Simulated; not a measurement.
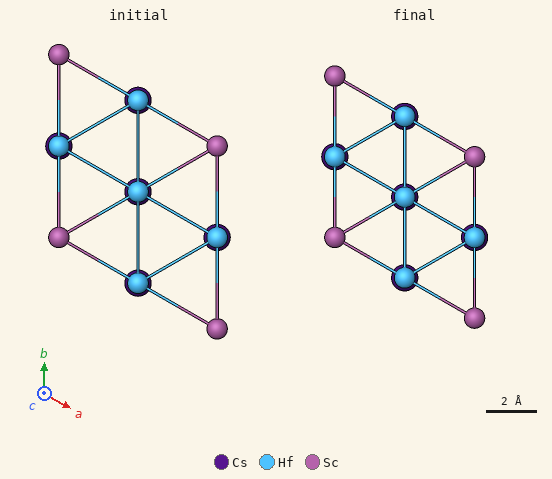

The structure of a crystal of Cs$_{3}$Hf$_{3}$Sc$_{2}$ (a generated structure, set up in P6/mmm) (coarse preliminary run) before (left) and after (right) a relaxation, at one scale.

The picture is a ball-and-stick view of the cell of the calculation, seen along the c axis.

These are results of DFT PBE, scalar-relativistic, plane waves, PAW, not measurements.

The input:
```yaml
crystal:
  lattice:
    - [7.38629175, 0.0, 0.0]
    - [-3.69314588, 6.3967163, 0.0]
    - [0.0, 0.0, 6.23418718]
  atoms:
    - { symbol: Cs, position: [0.5, 0.0, 0.5] }
    - { symbol: Cs, position: [0.0, 0.5, 0.5] }
    - { symbol: Cs, position: [0.5, 0.5, 0.5] }
    - { symbol: Hf, position: [0.5, 0.0, 0.0] }
    - { symbol: Hf, position: [0.0, 0.5, 0.0] }
    - { symbol: Hf, position: [0.5, 0.5, 0.0] }
    - { symbol: Sc, position: [0.0, 0.0, 0.5] }
    - { symbol: Sc, position: [0.0, 0.0, 0.0] }
basis:
  ecutwfc: 420
kpoints:
  mp_grid: { grid: [3, 3, 4] }
hamiltonian:
  xc: pbe
scf:
  occupations: { method: gaussian, width: 0.1 }
  lower_state_search: "off"
output:
  forces: true
  stress: true
  eigenvalues: true
relax:
  adjacent_minimum: "off"
  f_tol: 0.04
  max_steps: 70
  cell: { stress_tol: 0.4 }
```

Command:
```bash
dft run input.yaml --threads 1 --pin off --max-ram 2560MiB --backend cpu --events-out ev --progress --plain --runs-dir out
```

Describe what moved and what it gained.

The atoms keep their places relative to the cell (all moves are under 0.005 Å). Cell: a = b 7.386 → 6.520 Å (−11.7 %), c 6.234 → 6.593 Å (+5.8 %). Volume −17.6 %. Near-neighbour distances that change, for instance: Hf4–Sc8 3.693 → 3.260 Å, Cs1–Sc7 3.693 → 3.260 Å, Hf4–Hf5 3.693 → 3.260 Å, Cs1–Cs2 3.693 → 3.260 Å. The space group stays P6/mmm (No. 191). The energy falls by 2.296 eV per cell of the calculation in 4 accepted moves (5 points after the start). All forces vanish by symmetry, so only the cell relaxes. Pressure: −3.93 GPa at the start and 0.06 GPa at the end. At 1 point the geometry stayed and the basis and grid were re-selected for the new cell (energy shift of 2.9 meV per cell of the calculation at most each time).

The PBE cell relaxation behind this (8 atoms in its input) took 98 s of wall time on one thread of Arm Neoverse V2, with a peak memory of 0.63 GiB. The host was shared, so the time is rough. The program was a development build.
